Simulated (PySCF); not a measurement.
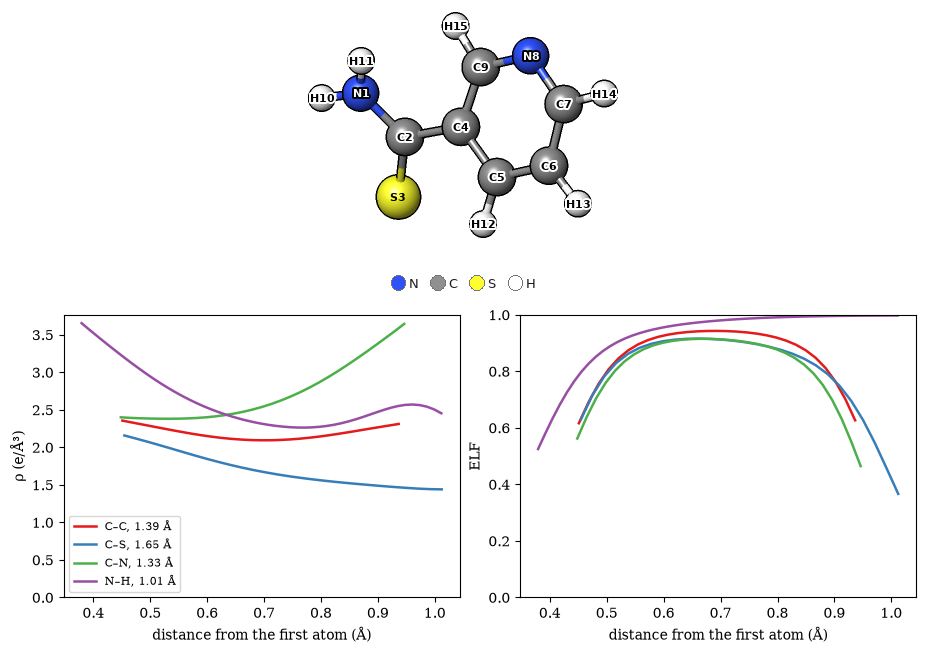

*C₆H₆N₂S. Electron density and electron localisation function along straight lines between neighbouring atoms. The curves leave out the atomic cores. The structure is drawn too.*

Geometry: PBE0-D3(BJ)/def2-SVP.

Theory: PySCF, wB97X-D/pcSseg-1, SCF density, in a chloroform solvent model, non-relativistic.

```xyz
15

N     2.6031   -0.3072   -0.2109
C     1.6352    0.5850   -0.4847
S     1.7762    1.6961   -1.6997
C     0.4170    0.4812    0.3579
C    -0.3879    1.6011    0.5948
C    -1.5199    1.4603    1.3842
C    -1.8195    0.1988    1.9036
N    -1.0803   -0.8807    1.6680
C     0.0055   -0.7381    0.9171
H     3.4499   -0.2756   -0.7644
H     2.5846   -0.8724    0.6276
H    -0.1027    2.5551    0.1447
H    -2.1665    2.3136    1.5983
H    -2.7031    0.0569    2.5364
H     0.5699   -1.6563    0.7126
```

### What kind of bonding do the profiles show?

C–C (1.39 Å): the density is about 2.1 e/Å³ at the midpoint; the ELF peaks at about 0.95 between the atoms, as expected for a covalent bond.
C–S (1.65 Å): ρ at the midpoint is about 1.5 e/Å³; the ELF peaks at about 0.90 between the atoms; a covalent bond.
C–N (1.33 Å): the density is about 2.5 e/Å³ at the midpoint; the ELF peaks at about 0.90 between the atoms; a covalent bond.
N–H (1.01 Å): the density is about 2.9 e/Å³ at the midpoint; the ELF climbs to about 1 towards the hydrogen, as it does in any bond to H; a covalent bond by its length.

Cost: the wB97X-D/pcSseg-1 NMR shielding run behind this (15 atoms in its input) took 57 s on one thread of Arm Neoverse V2, with a peak memory of 1.2 GiB. The host was shared with other jobs.
